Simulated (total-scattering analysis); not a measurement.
# From S(Q) to G(r): range and window, shown on amorphous Zr

Amorphous Zr at 300 K, in a periodic box of 500 atoms; classical molecular dynamics, EAM Zr potential (Mendelev and Ackland, Philos. Mag. Lett. 87, 349 (2007)). The density is 6.41 g/cm³. All curves are averages over 8.0 ps. How it was made: 500 atoms placed at random at 6.06 g/cm³, melted at 2870 K for 8 ps, cooled at 1000 K/ps. So fast a quench leaves no time for crystals.

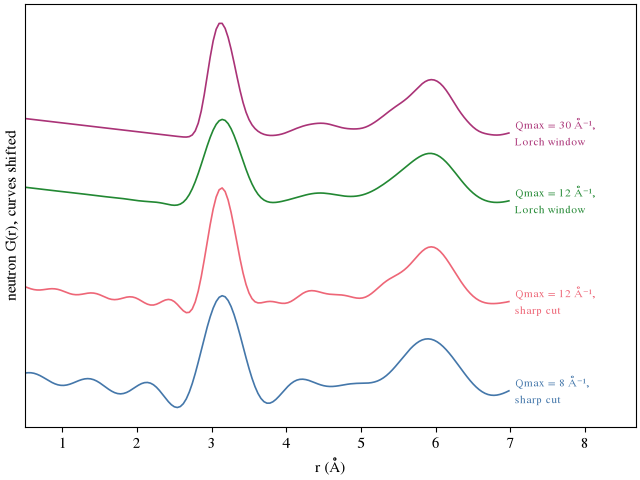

G(r) is the sine transform of Q(S(Q) − 1), and S(Q) is only known up to some Qmax. With a sharp cut and a larger Qmax narrow peaks get sharper: the one at 3.14 Å rises from 4.7 Å⁻² at 8 Å⁻¹ to 5.8 Å⁻² at 12 Å⁻¹. A sharp cut also leaves ripples where there are no pairs, well below the first peak at 3.13 Å. A Lorch window, which fades S(Q) − 1 out towards Qmax, takes most of them away and widens the peaks in return.

Unless a measurement is named, the values are calculated.

Cost of the run (LAMMPS, dynamics of 12870 steps in all, Zr, 500 atoms): 11 s of wall time on 1 thread of Arm Neoverse V2, shared host.
